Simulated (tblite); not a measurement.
Molecular dynamics of C₂H₅BrS₂Si (part 1 of 2)

- system: C₂H₅BrS₂Si, SMILES Br[SiH]1SCCS1
- method: GFN2-xTB Langevin dynamics, gas phase (tblite 0.8.0)

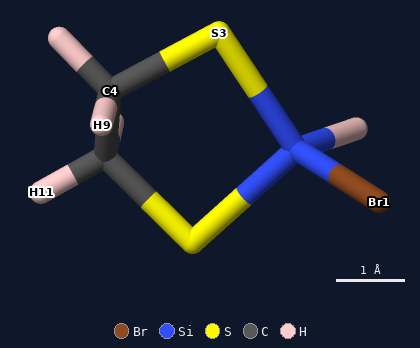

The input geometry (stick view, seen at a tilt; atoms are numbered from 1 in the order of the input). Bond lengths as drawn: Br–Si 2.21 Å, C–C 1.51 Å, C–H 1.09 Å, C–S 1.82 to 1.83 Å, H–Si 1.45 Å and S–Si 2.14 Å.

Results in brief

```tsv
quantity	value
outcome	finished
mean temperature over the second half	681 K
trajectory	41 frames kept, 1000 fs
hardware	1 CPU thread, shared host
wall time	13 s
peak memory	0.18 GiB
```

Input
```
{"job": {"kind": "md", "xc": "GFN2-xTB", "basis": "xTB", "temperature": 600, "steps": 2000, "every": 50}, "charge": 0, "multiplicity": 1}
Br     3.283929     0.023804     1.326176
Si     1.733037    -0.049077    -0.245857
S      0.415545     1.638314    -0.223290
C     -1.032413     0.706341     0.386580
C     -1.119190    -0.656626    -0.258218
S      0.364242    -1.652550     0.109089
H      2.400558    -0.145545    -1.524400
H     -1.906508     1.306237     0.134659
H     -0.950596     0.626518     1.471343
H     -1.217854    -0.578001    -1.341624
H     -1.965325    -1.216745     0.139579
```

The first line tells a small driver script what to run in tblite; the rest is the geometry in Å.

Run as:
```bash
OMP_NUM_THREADS=1 python <driver script> task.json out
```

What the program printed
```
t/fs     T/K      E/eV
    0.0   526.4   -523.26863
   25.0   234.5   -522.86495
   50.0   418.8   -522.81954
   75.0   292.1   -522.79600
  100.0   401.6   -523.03279
  125.0   375.1   -522.90950
  150.0   654.8   -522.71100
  175.0   462.4   -522.63869
  200.0   617.8   -523.02444
  225.0   384.4   -522.77175
  250.0   459.1   -522.98521
  275.0   297.2   -522.77772
  300.0   392.6   -522.89284
  325.0   334.6   -522.94848
  350.0   464.4   -522.83145
  375.0   378.8   -522.57171
  400.0   267.6   -522.33677
  425.0   586.2   -522.66204
  450.0   526.3   -522.53379
  475.0   851.6   -522.77352
  500.0   578.7   -522.46570
  525.0   686.1   -522.46151
  550.0   636.2   -522.35461
  575.0   836.4   -522.59068
  600.0   686.6   -522.55325
  625.0   374.7   -522.25126
  650.0   769.5   -522.80321
  675.0   563.0   -522.49919
  700.0   778.7   -522.67002
  725.0   405.5   -522.29260
  750.0   609.0   -522.62509
  775.0   617.1   -522.47650
  800.0   799.5   -522.46831
  825.0   775.9   -522.13857
  850.0   775.0   -522.47703
  875.0   702.7   -522.25517
  900.0   779.7   -522.63338
  925.0   810.4   -522.55405
  950.0   707.1   -522.31651
  975.0   707.7   -522.52768
 1000.0   695.1   -522.74358
```

Trajectory as extended XYZ (Å, eV, eV/Å), 41 frames, from step=0 to step=40
```
11
Properties=species:S:1:pos:R:3:forces:R:3 step=0 time_fs=0.0 energy=-523.26863 temperature=526.4
Br    3.2839    0.0238    1.3262    0.0014  -0.0081   0.0054
Si    1.7330   -0.0491   -0.2459   -0.0045   0.0018  -0.0041
S     0.4155    1.6383   -0.2233   -0.0010  -0.0049  -0.0057
C    -1.0324    0.7063    0.3866   -0.0003  -0.0012  -0.0028
C    -1.1192   -0.6566   -0.2582    0.0056  -0.0076   0.0013
S     0.3642   -1.6526    0.1091    0.0050   0.0000   0.0040
H     2.4006   -0.1455   -1.5244   -0.0025   0.0086  -0.0011
H    -1.9065    1.3062    0.1347   -0.0028   0.0064   0.0021
H    -0.9506    0.6265    1.4713   -0.0001   0.0028   0.0013
H    -1.2179   -0.5780   -1.3416    0.0027   0.0000  -0.0034
H    -1.9653   -1.2167    0.1396   -0.0035   0.0021   0.0030
11
Properties=species:S:1:pos:R:3:forces:R:3 step=1 time_fs=25.0 energy=-522.86495 temperature=234.5
Br    3.2509    0.0063    1.3432   -0.3704  -0.0916  -0.6476
Si    1.7064   -0.1263   -0.3050   -0.5892   0.5734   0.6417
S     0.3962    1.7173   -0.1816    1.0842  -1.1904  -0.3803
C    -0.9947    0.7153    0.4060   -1.0170   1.5782  -1.4310
C    -1.0882   -0.6218   -0.2132   -1.6184  -1.6244   0.9119
S     0.3027   -1.7443    0.1255    0.4911   0.8497  -0.0901
H     2.1179   -0.3232   -1.6798    0.2634   0.1364   0.1276
H    -1.9158    1.2836    0.1118    0.5611  -0.2715   0.0881
H    -0.9555    0.7716    1.4476    0.1303  -0.4681   1.6960
H    -1.2687   -0.5766   -1.2830    0.0705   0.0075  -0.0750
H    -1.9835   -1.1403    0.2918    0.9944   0.5008  -0.8413
11
Properties=species:S:1:pos:R:3:forces:R:3 step=2 time_fs=50.0 energy=-522.81954 temperature=418.8
Br    3.1912   -0.0492    1.3891   -0.2836  -0.0479  -0.0730
Si    1.6863   -0.1349   -0.2981    0.4475   0.3652   0.6195
S     0.4042    1.6241   -0.1807   -0.5805  -0.8147   0.2907
C    -1.1282    0.6850    0.5396    2.4545   1.1257   0.7647
C    -1.2030   -0.6043   -0.1985   -1.1581  -0.8394   0.4447
S     0.2654   -1.7040    0.1134   -0.4248   0.5876  -0.2433
H     2.6921   -0.2090   -1.3623   -0.7400  -0.0029  -0.0591
H    -1.9208    1.3871    0.4534   -0.8334   0.2756  -0.7657
H    -0.9473    0.6855    1.6508    0.1151  -0.7358  -0.9810
H    -1.2844   -0.4800   -1.2902   -0.0017   0.0828   0.4476
H    -2.1387   -1.1139    0.1775    1.0051   0.0039  -0.4451
11
Properties=species:S:1:pos:R:3:forces:R:3 step=3 time_fs=75.0 energy=-522.79600 temperature=292.1
Br    3.1482   -0.1291    1.4307    0.7807  -0.0015   0.6590
Si    1.7096   -0.1478   -0.1539   -1.2100   0.6214  -1.4653
S     0.3088    1.4798   -0.2200    0.5765   0.8687   0.0473
C    -1.0997    0.6325    0.5164    1.0295  -0.1868   1.2327
C    -1.2695   -0.6868   -0.1895    0.9462   0.8076  -0.3710
S     0.2505   -1.6360    0.0640   -0.3477  -1.7154   0.5636
H     2.0458   -0.2086   -1.5694    0.6005  -0.0015   0.2736
H    -1.8763    1.3300    0.4131   -1.4104   0.6687  -0.5504
H    -0.9404    0.6011    1.6426    0.0256  -0.5990  -1.1772
H    -1.3646   -0.6070   -1.2790   -0.1272   0.4036   0.1938
H    -2.0967   -1.2201    0.1798   -0.8636  -0.8658   0.5938
11
Properties=species:S:1:pos:R:3:forces:R:3 step=4 time_fs=100.0 energy=-523.03279 temperature=401.6
Br    3.1503   -0.2267    1.4790   -0.1771   0.0885   0.1460
Si    1.6574   -0.1353   -0.1767   -0.2329   0.1413   0.5420
S     0.2750    1.5205   -0.2642    0.1261  -0.2321  -0.0309
C    -1.1283    0.5862    0.4648   -0.7248   1.3236  -0.1956
C    -1.2516   -0.7991   -0.1473    0.4680   1.0058   0.1448
S     0.2852   -1.7600    0.0728    0.0904   0.0557  -0.1581
H     2.5756   -0.0725   -1.2574    0.0491  -0.0433  -0.7002
H    -2.0337    1.2770    0.3714    0.8620  -1.0985  -0.5393
H    -0.9543    0.6322    1.5250    0.2534  -0.6429   0.5803
H    -1.5085   -0.7208   -1.1993    0.0789  -0.1040  -0.1487
H    -1.9820   -1.3601    0.3803   -0.7930  -0.4940   0.3597
11
Properties=species:S:1:pos:R:3:forces:R:3 step=5 time_fs=125.0 energy=-522.90950 temperature=375.1
Br    3.1858   -0.3143    1.4918   -0.7546   0.2642  -0.8124
Si    1.5885   -0.1312   -0.1790    0.4371  -0.0368   0.9568
S     0.2064    1.5107   -0.3165    0.4070   0.0797   0.0067
C    -1.1626    0.5596    0.3999   -0.7024   0.7624  -1.1103
C    -1.1952   -0.8323   -0.1823   -1.4026   0.0169  -0.7918
S     0.3053   -1.8132    0.0553    0.0233   0.1937   0.1659
H     2.1603   -0.1324   -1.4719    0.6166  -0.0312  -0.5760
H    -2.0924    1.1919    0.2231    0.9306  -1.0421   0.0004
H    -0.9654    0.5461    1.4264    0.0689  -0.1227   1.7008
H    -1.3871   -0.7264   -1.2992    0.0058  -0.4787   1.2425
H    -1.9868   -1.4158    0.3532    0.3703   0.3947  -0.7826
11
Properties=species:S:1:pos:R:3:forces:R:3 step=6 time_fs=150.0 energy=-522.71100 temperature=654.8
Br    3.2070   -0.3990    1.4634   -0.5082   0.3034  -0.0987
Si    1.6073   -0.1361   -0.1260    1.0313  -0.8817  -0.6656
S     0.1406    1.4085   -0.3302    0.3092  -0.2095   0.5086
C    -1.2320    0.3866    0.4160    0.4078   2.1751   1.2867
C    -1.2900   -0.9067   -0.2533    0.3247  -0.6721  -1.1780
S     0.2923   -1.8458    0.0514   -0.5236   0.4013  -0.1967
H     2.5441   -0.2953   -1.3001   -0.9053   0.2974   0.5637
H    -2.0683    1.0576    0.0672    0.3039  -0.8127   1.1234
H    -1.0256    0.3021    1.5588   -0.7250   0.4205  -1.8136
H    -1.4085   -0.6566   -1.3442    0.1005  -0.9126   0.7125
H    -2.1153   -1.5077    0.1340    0.1848  -0.1090  -0.2424
11
Properties=species:S:1:pos:R:3:forces:R:3 step=7 time_fs=175.0 energy=-522.63869 temperature=462.4
Br    3.2156   -0.4622    1.4234    0.1838   0.1482   0.3199
Si    1.6641   -0.1927   -0.0898   -1.2903   0.2210  -1.5224
S     0.0656    1.3296   -0.3461    0.4115  -0.0473   0.4149
C    -1.2646    0.3532    0.4287    0.6630  -1.0027   0.8897
C    -1.2926   -1.0414   -0.2673    2.2812   2.9453  -0.4281
S     0.2699   -1.8653    0.1540    0.8252   0.0963  -0.3292
H     2.3062    0.0827   -1.4138   -0.1608  -0.4154   0.7855
H    -2.2259    0.9038    0.3510    0.7728  -0.4105   0.1736
H    -0.8930    0.1671    1.5141   -1.1224   0.5372  -1.4275
H    -1.4161   -0.9164   -1.3419   -0.0079  -0.2264   0.0268
H    -1.9598   -1.6458    0.1848   -2.5562  -1.8457   1.0970
11
Properties=species:S:1:pos:R:3:forces:R:3 step=8 time_fs=200.0 energy=-523.02444 temperature=617.8
Br    3.1518   -0.5177    1.3315    0.1281   0.3532   0.1292
Si    1.5371   -0.2350   -0.1459    0.1829  -1.2922  -0.1027
S     0.0915    1.2772   -0.3049   -0.0807   0.8811   0.2739
C    -1.2789    0.3313    0.3751   -0.8194  -1.1229  -0.0704
C    -1.2708   -1.1034   -0.1833    0.0000   0.4237   0.9073
S     0.2790   -1.9256    0.3039   -0.1582   0.0028   0.0173
H     2.1471   -0.4313   -1.4415    0.0815   0.1448  -0.0661
H    -2.1886    0.8257    0.0019    0.2359  -0.0124   0.3731
H    -1.2871    0.2272    1.4713    0.1756   0.6097  -0.2998
H    -1.2740   -1.0491   -1.2482   -0.2833  -0.2590  -0.7986
H    -2.1224   -1.6807    0.2304    0.5376   0.2712  -0.3632
11
Properties=species:S:1:pos:R:3:forces:R:3 step=9 time_fs=225.0 energy=-522.77175 temperature=384.4
Br    3.1175   -0.6063    1.2440   -0.0616   0.3645  -0.2500
Si    1.4806   -0.3825   -0.2734   -0.3156   0.4134   1.1100
S     0.0986    1.3522   -0.3582    0.1104  -1.0261   0.5522
C    -1.2626    0.3728    0.4014   -0.2089  -0.9889  -2.5233
C    -1.2474   -1.0809   -0.1077   -1.0232   0.3661   0.9084
S     0.2333   -1.9737    0.4175   -0.2030   0.0351   0.1433
H     2.0797   -0.4492   -1.5500    0.2979  -0.1082  -0.7266
H    -2.2488    0.7517    0.1438    0.1754   0.5694  -0.2506
H    -1.2098    0.2874    1.4210    0.5143   0.4155   2.5723
H    -1.1856   -1.1430   -1.1562   -0.3780   0.1206  -1.4074
H    -2.2228   -1.5191    0.2341    1.0923  -0.1615  -0.1281
11
Properties=species:S:1:pos:R:3:forces:R:3 step=10 time_fs=250.0 energy=-522.98521 temperature=459.1
Br    3.1285   -0.6507    1.1384    0.1680   0.3420  -0.0969
Si    1.4630   -0.4274   -0.2985   -0.1290  -0.4031  -0.6050
S     0.1129    1.2791   -0.3435    0.3327  -0.4871  -0.0199
C    -1.2268    0.3417    0.4328    0.0593  -1.1908   1.1033
C    -1.3570   -1.0903   -0.0502    0.2165  -1.0531  -0.7852
S     0.1945   -2.0217    0.3782   -0.6606   0.4440  -0.2077
H     1.9048   -0.7022   -1.6939   -0.0792   0.2600   0.7015
H    -2.1747    0.8011    0.2601   -0.4330   0.7507  -0.0928
H    -1.0106    0.2922    1.5237   -0.2504   0.2906  -0.4974
H    -1.4138   -1.1418   -1.1701   -0.1908   0.0727   0.8853
H    -2.2135   -1.6897    0.3923    0.9666   0.9740  -0.3853
11
Properties=species:S:1:pos:R:3:forces:R:3 step=11 time_fs=275.0 energy=-522.77772 temperature=297.2
Br    3.1751   -0.6697    1.0204    0.1200   0.1382   0.2270
Si    1.3753   -0.5242   -0.2391    2.3648   0.0823  -1.5224
S     0.1837    1.1692   -0.2413   -0.8600   1.0358   0.0538
C    -1.2427    0.3139    0.5058    0.1738  -0.5469   1.4275
C    -1.3550   -1.1085   -0.0418    0.1624   1.1481  -1.5891
S     0.1229   -2.0563    0.2931   -0.4862  -1.3436   0.1395
H     1.9603   -0.5754   -1.6210   -0.4071  -0.0831   0.6920
H    -2.1707    0.7875    0.1894    0.1909   0.5055   0.4532
H    -1.0348    0.3695    1.6568   -0.7900  -0.2260  -1.8951
H    -1.6251   -1.0001   -1.1581    0.7535  -0.4062   1.2871
H    -2.1061   -1.7082    0.3871   -1.2221  -0.3041   0.7267
11
Properties=species:S:1:pos:R:3:forces:R:3 step=12 time_fs=300.0 energy=-522.89284 temperature=392.6
Br    3.2592   -0.7131    1.0109   -0.1687   0.1236  -0.0705
Si    1.4667   -0.6066   -0.3062   -0.7387  -0.4132   1.0247
S     0.1790    1.1458   -0.1485    0.5416  -0.4072   0.0527
C    -1.2652    0.2863    0.5776    1.0678  -0.7224   0.1260
C    -1.3973   -1.0938   -0.0330   -0.0841  -0.9579  -0.3823
S     0.1286   -2.2771    0.2589   -0.7583   2.3631  -0.8265
H     1.9392   -0.6761   -1.6363    0.2331  -0.0653  -0.7184
H    -2.0841    0.9015    0.2583   -0.5683   0.1889   0.2280
H    -1.1164    0.2606    1.6748   -0.2809   0.0391  -0.5680
H    -1.6998   -1.0008   -1.1277    0.8314  -0.3733   1.2142
H    -2.1667   -1.6807    0.4771   -0.0748   0.2247  -0.0799
11
Properties=species:S:1:pos:R:3:forces:R:3 step=13 time_fs=325.0 energy=-522.94848 temperature=334.6
Br    3.3152   -0.7733    1.0358   -0.4309   0.0565  -0.2413
Si    1.5331   -0.7190   -0.3323   -1.1263   0.6432   1.6285
S     0.1795    1.0588   -0.1360    0.2969  -0.9811  -0.0951
C    -1.2418    0.1436    0.6561    0.2208   0.5637  -1.3869
C    -1.3357   -1.2433    0.1126   -0.6968   0.1186  -1.1282
S     0.1062   -2.2718    0.1493    1.2972  -0.3261   0.4077
H     2.0266   -0.8050   -1.6311    0.4398  -0.0332  -1.2405
H    -2.1775    0.6566    0.3807    0.4725   0.0964   0.2310
H    -1.0200    0.2327    1.6744   -0.0293  -0.1258   1.5747
H    -1.5581   -1.1498   -0.9533   -0.2341   0.0474  -0.2035
H    -2.1450   -1.8227    0.5331   -0.2096  -0.0596   0.4537
11
Properties=species:S:1:pos:R:3:forces:R:3 step=14 time_fs=350.0 energy=-522.83145 temperature=464.4
Br    3.2979   -0.8068    0.9939    0.0860   0.0087   0.1727
Si    1.5529   -0.7565   -0.3421    0.0687  -1.1061  -1.1979
S     0.2272    0.8520   -0.1265    0.3869   1.3060  -0.5606
C    -1.0689    0.0158    0.7890    2.1050  -1.5126   0.5902
C    -1.4436   -1.3143    0.1208    1.7948   1.0673  -0.4817
S     0.1416   -2.3760    0.0380   -0.8195   0.6936   0.0165
H     2.1004   -0.8603   -1.7446   -0.4236   0.1364   0.9772
H    -1.8215    0.7225    0.8142   -1.8408   1.0986   0.0906
H    -0.6221   -0.0867    1.8261   -0.8066  -0.3396  -0.8955
H    -1.8325   -1.1679   -0.9204    0.3001  -0.2422   1.0308
H    -2.1115   -1.7428    0.8118   -0.8509  -1.1101   0.2578
11
Properties=species:S:1:pos:R:3:forces:R:3 step=15 time_fs=375.0 energy=-522.57171 temperature=378.8
Br    3.2459   -0.7945    0.9778    0.7939  -0.1692   0.9368
Si    1.5225   -0.9078   -0.3073    0.6710   0.9659  -2.4296
S     0.3014    0.8361   -0.0693   -1.0082  -0.8723   0.7588
C    -0.9869   -0.2401    0.9559    1.3708   1.7563  -1.2104
C    -1.2843   -1.4715    0.1256   -1.4261   0.6484   2.7656
S     0.1281   -2.4678   -0.0469    1.4072  -1.6644   0.0476
H     2.2850   -0.7787   -1.6901   -1.1440  -0.2958   1.2648
H    -1.8124    0.4574    1.1418    0.1238  -0.4626  -0.1794
H    -0.4156   -0.4122    1.8684   -0.3882  -0.2986   0.0049
H    -1.6456   -1.2745   -0.8486   -0.8339   0.3859  -0.7117
H    -2.0155   -1.9966    0.8190    0.4338   0.0064  -1.2474
11
Properties=species:S:1:pos:R:3:forces:R:3 step=16 time_fs=400.0 energy=-522.33677 temperature=267.6
Br    3.2437   -0.8009    1.0050   -0.4133  -0.2302  -0.3673
Si    1.4935   -0.9495   -0.4342   -0.2638  -0.2790   2.6915
S     0.2914    0.7697    0.0062    1.8492   0.3563  -1.7595
C    -0.7408   -0.2958    0.9143   -2.3363   2.1952   0.8345
C    -1.2731   -1.4798    0.1788    0.9486  -0.5027   1.5774
S     0.1936   -2.6882   -0.0829   -0.6056   1.5568   0.2017
H     1.9798   -1.0249   -1.6933    0.9897  -0.0669  -2.5379
H    -1.5154    0.5364    1.1233   -0.0597  -1.7176   0.1637
H    -0.2628   -0.4640    1.8401    0.3531  -0.7397   1.1468
H    -1.5202   -1.1212   -0.7944   -0.9198  -0.4191  -0.5522
H    -2.0333   -1.9040    0.8868    0.4580  -0.1532  -1.3988
11
Properties=species:S:1:pos:R:3:forces:R:3 step=17 time_fs=425.0 energy=-522.66204 temperature=586.2
Br    3.2331   -0.8392    0.9973   -0.3726  -0.2655  -0.7075
Si    1.5445   -1.0095   -0.5409   -0.2177   0.7941   1.8697
S     0.2914    0.7099    0.0062   -0.8616  -0.9671   0.2103
C    -0.8077   -0.4360    1.1160    0.8071   1.3761  -0.0693
C    -1.1784   -1.6319    0.2457    0.0766   1.3260   1.1464
S     0.2536   -2.6410   -0.0166    1.0263  -0.5722  -0.4841
H     1.8500   -0.8697   -1.9018    0.4270  -0.0270  -0.8781
H    -1.6430    0.1218    1.6116    0.5602  -0.3757  -0.9944
H    -0.0387   -0.5540    1.8775   -0.3850  -0.8439   0.3132
H    -1.5227   -1.1859   -0.6810   -0.5047  -0.5322  -0.2090
H    -1.8536   -2.2915    0.7745   -0.5556   0.0874  -0.1972
11
Properties=species:S:1:pos:R:3:forces:R:3 step=18 time_fs=450.0 energy=-522.53379 temperature=526.3
Br    3.2304   -0.8944    0.9395    2.0243   0.0871   1.5590
Si    1.6430   -0.9236   -0.4322   -0.7755  -1.9984  -2.3739
S     0.2317    0.5024    0.0149   -0.3472   2.0948  -0.2610
C    -0.7904   -0.4738    1.0907    0.1761  -0.7394   0.0439
C    -1.1923   -1.7564    0.4390    0.4707  -0.5974  -1.8372
S     0.4275   -2.6837    0.0087   -0.9508   0.5260  -0.0261
H     2.2007   -1.0550   -1.8224   -0.5177   0.2929   0.9136
H    -1.6412    0.1104    1.2193   -1.7595   1.2025   0.2080
H    -0.3912   -0.6007    2.0920    0.6096  -0.2364   0.0017
H    -1.8295   -1.5798   -0.5662    1.3654  -0.5457   2.2063
H    -1.6629   -2.3996    1.1789   -0.2954  -0.0863  -0.4343
11
Properties=species:S:1:pos:R:3:forces:R:3 step=19 time_fs=475.0 energy=-522.77352 temperature=851.6
Br    3.3657   -0.8893    0.9430   -0.1607  -0.0399  -0.3429
Si    1.6316   -1.0521   -0.4658    0.2700   1.6033  -0.8438
S     0.1748    0.5376   -0.0279   -0.2607  -1.0536   0.5552
C    -0.9450   -0.5516    1.0253   -0.1221   0.8712  -0.1903
C    -0.9701   -1.9550    0.5295   -0.5243  -0.8785  -1.1582
S     0.5398   -2.7854    0.0087    1.2006  -0.4351   0.0176
H     1.9922   -0.6559   -1.9019   -0.1517  -0.6188   1.2455
H    -1.9818   -0.1517    0.8984    0.8595  -0.0526   0.2233
H    -0.6422   -0.4849    2.0808    0.0503   0.1234  -0.4169
H    -1.5127   -2.0330   -0.4457   -0.4423   0.1515   1.0699
H    -1.2839   -2.6732    1.2925   -0.7187   0.3293  -0.1593
11
Properties=species:S:1:pos:R:3:forces:R:3 step=20 time_fs=500.0 energy=-522.46570 temperature=578.7
Br    3.5079   -0.8969    0.9708   -0.6529   0.0273  -0.3026
Si    1.6631   -1.0400   -0.3645   -0.0950  -0.7613   0.7774
S     0.1333    0.4826   -0.0525    1.3001   0.1508  -1.0728
C    -0.8907   -0.5879    0.8537   -2.5377  -1.1495   1.9654
C    -1.0395   -2.0505    0.4879    2.3806  -1.0616   1.1957
S     0.5904   -2.9670   -0.0015   -0.1452   2.1296   0.1007
H     2.2230   -1.0859   -1.6710    0.0556   0.1395  -0.4754
H    -1.9715   -0.1250    0.9253    1.8842  -0.7132  -0.1722
H    -0.5087   -0.7288    1.8700    0.0437   1.0287   0.2629
H    -1.6333   -2.2673   -0.3169   -1.6758  -0.3843  -1.7505
H    -1.2458   -2.6729    1.3821   -0.5576   0.5939  -0.5285
```

Hardware: one thread of AMD EPYC 9R45. The machine was shared with other jobs.
